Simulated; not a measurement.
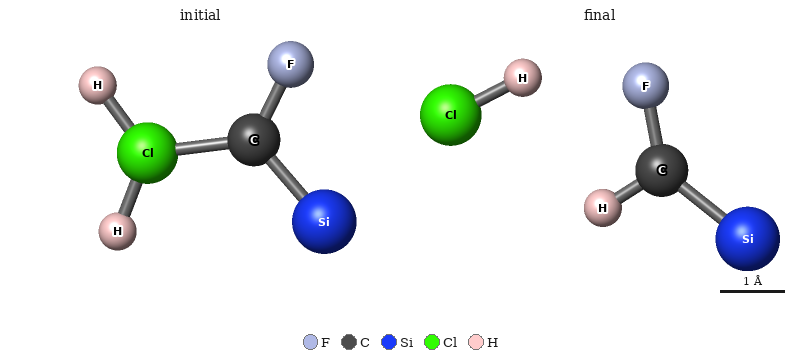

The structure of CH$_{2}$ClFSi before (left) and after (right) a relaxation, at one scale.

A ball-and-stick model, seen at a tilt.



The calculation used an electronic-structure code, RKS PBE-D4/def2-SVP. (force threshold 0.03 eV/Å; at most 250 steps)

Describe what moved and what it gained.

The largest move after the best rigid fit is that of the Cl atom, 1.66 Å. Largest moves by element: Cl 1.66 Å, H 1.42 Å, F 0.80 Å, C 0.50 Å, Si 0.47 Å. Among the contacts that change: Cl–Si 3.039 → 5.154 Å, C–Cl 1.727 → 3.501 Å, C–H 2.637 → 1.123 Å, Cl–H 1.330 → 2.842 Å. New bonds form: C–H (2.64 → 1.12 Å). Bonds break: Cl–H (1.33 → 2.84 Å), C–Cl (1.73 → 3.50 Å). Among the angles between lasting bonds that change: F–C–Si 112.1° → 138.7°. After 47 accepted moves (51 points after the start) the energy has fallen by 198.9 kcal/mol. The largest force component goes from 5.7 to 0.011 eV/Å. The line search rejected the trial steps at points 12, 18, 26, 46 of the run, counted from 0.

The run behind this (6 atoms in its input) needed 75 s on 2 threads of Arm Neoverse V1. Launch command: `dft run in.yaml --threads 2 --pin off --events-out ev --progress --plain --max-ram 4352MiB`. The host was shared with other jobs. The program was a development build.
